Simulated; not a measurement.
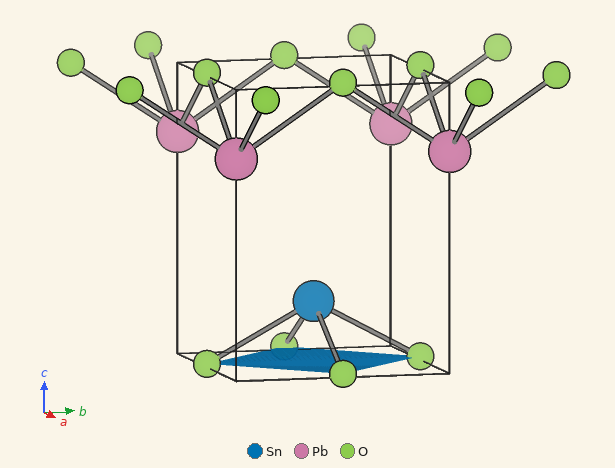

This polyhedral model is shown slightly off an axis. The lines enclose the conventional unit cell; boundary atoms appear with their images. A few atoms beyond the faces are included.

SnPbO$_{2}$, space group P4mm (No. 99), a = 3.945 Å, b = 3.945 Å, c = 5.233 Å, α = 90.00°, β = 90.00°, γ = 90.00°. Starting structure: a structure type filled with these elements by a generator (whether the compound takes this form wasn't checked). Earlier steps of the study may have refined or changed the cell and positions. A calculation with the program used it as input.

This one geometry was computed with an electronic-structure code (DFT, plane waves, PAW) at three levels of theory: r2SCAN, HSE06 and PBE.

Question: Which level gives the highest pressure at this volume, and what does that say about its equilibrium volume?

Answer: Highest: PBE (0.0 GPa), which points to the largest equilibrium volume. Lowest, with the smallest volume: r2SCAN (-3.4 GPa) and HSE06 (-3.8 GPa). Levels within 0.5 GPa of each other can't be told apart.

Question: How does the band gap change with the level of theory?

Answer: PBE: a gap of 1.07 eV, indirect; r2SCAN: a gap of 1.33 eV, indirect; HSE06: a gap of 1.67 eV, indirect.

Question: Collect the results in a table.

Answer:
| level | cutoff (eV) | k-mesh of the run's cell | gap (eV) | pressure (GPa) |
| --- | --- | --- | --- | --- |
| r2SCAN | 500 | 8×8×6 | 1.33 | -3.4 |
| HSE06 | 420 | 6×6×4 | 1.67 | -3.8 |
| PBE | 420 | 8×8×6 | 1.07 | 0.0 |

Gaps are taken on the k-mesh, the band path or extra points of each run.

Wall time of the runs with 4 atoms in the input: PBE single point, 89 s; r2SCAN single point, 2.1 min; HSE06 single point, 22 min. They ran on one thread of Intel Xeon at 2.7 GHz. Launch command: `dft run input.yaml --threads 1 --pin off --max-ram 2560MiB --backend cpu --events-out ev --progress --plain --runs-dir out`. The times give a sense of scale, and aren't a controlled comparison. The hosts were shared with other jobs. The program was a development build.
